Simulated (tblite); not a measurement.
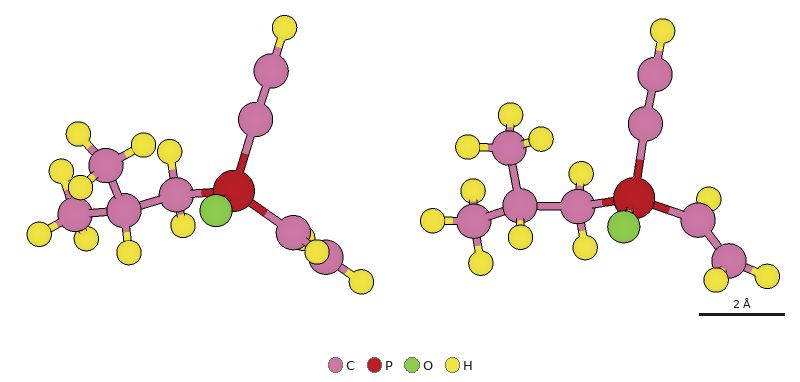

Two geometries of C8H13OP, drawn at one scale. One is the start of a relaxation, the other its converged end. Style: ball-and-stick. Shown at a tilt.

Theory: GFN2-xTB geometry optimisation, gas phase (tblite). 

**Which of the two is the end point?**

The right one is the relaxed one. The atom that moves furthest after the best rigid fit is an H atom (1.16 Å). By element the largest moves are H 1.16 Å, C 0.54 Å, O 0.46 Å, P 0.31 Å. Among the contacts that change: C–P 1.805 → 1.841 Å, C–H 1.108 → 1.080 Å, C–C 1.498 → 1.525 Å, C–H 1.076 → 1.052 Å. Among the angles between lasting bonds that change: P–C–H 114.1° → 106.1°, C–P–C 111.7° → 104.5°, C–P–C 108.1° → 101.1°. Groups turn about C–P by about 35°, C–C by about 30°, C–P by about 30°. Over 150 geometry steps the energy falls by 0.644 eV. The run took 2.4 s on 1 thread of Arm Neoverse N1 (shared host).
